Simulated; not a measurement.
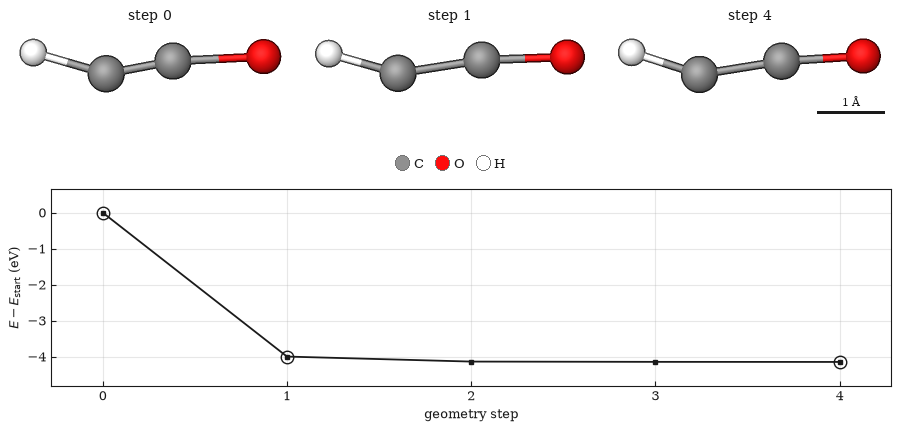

Frames of a relaxation of C2HO (charge −1), marked on the history of the run. A ball-and-stick model, seen at a tilt.

Theory: RKS wB97X-V/cc-pVDZ.

Input
```yaml
crystal:
  periodic: [false, false, false]
  atoms:
    - {symbol: C, position_ang: [-0.427045, 0.272841, -0.278320]}
    - {symbol: C, position_ang: [0.328271, -0.295600, 0.116194]}
    - {symbol: O, position_ang: [1.215782, -1.201563, 0.628394]}
    - {symbol: H, position_ang: [-0.861008, 1.249981, -0.689929]}
basis:
  gaussian: {orbitals: cc-pVDZ}
total_charge: -1
hamiltonian: {xc: {name: wB97X-V}}
relax: {f_tol: 0.05, max_steps: 5, max_displacement: 0.2}
```

Command:
```bash
dft run in.yaml --threads 2 --pin off --events-out ev --progress --plain --max-ram 3481MiB
```

Describe the path.

Answer. The relaxation stopped without meeting its thresholds, so the last structure isn't shown to be converged. It used up its limit of 5 steps. Over 4 geometry steps the energy falls by 4.146 eV. The largest force component goes from 31 to 0.16 eV/Å. The largest move after the best rigid fit is that of C2, 0.13 Å. Largest moves by element: C 0.13 Å, H 0.02 Å, O 0.01 Å. Near-neighbour distances that change, for instance: C1–C2 1.024 → 1.254 Å, C2–O3 1.368 → 1.232 Å, C1–H4 1.146 → 1.076 Å. Among the angles between lasting bonds that change: C1–C2–O3 172.0° → 174.4°. From step 0 to 1: C2 moves most (0.13 Å), energy −3.997 eV. From step 1 to 4: O3 moves most (0.06 Å), energy −0.149 eV.

The run behind this (4 atoms in its input) lasted 24 s of wall time on 2 threads of AMD EPYC. The host was shared with other jobs. The program was a development build.
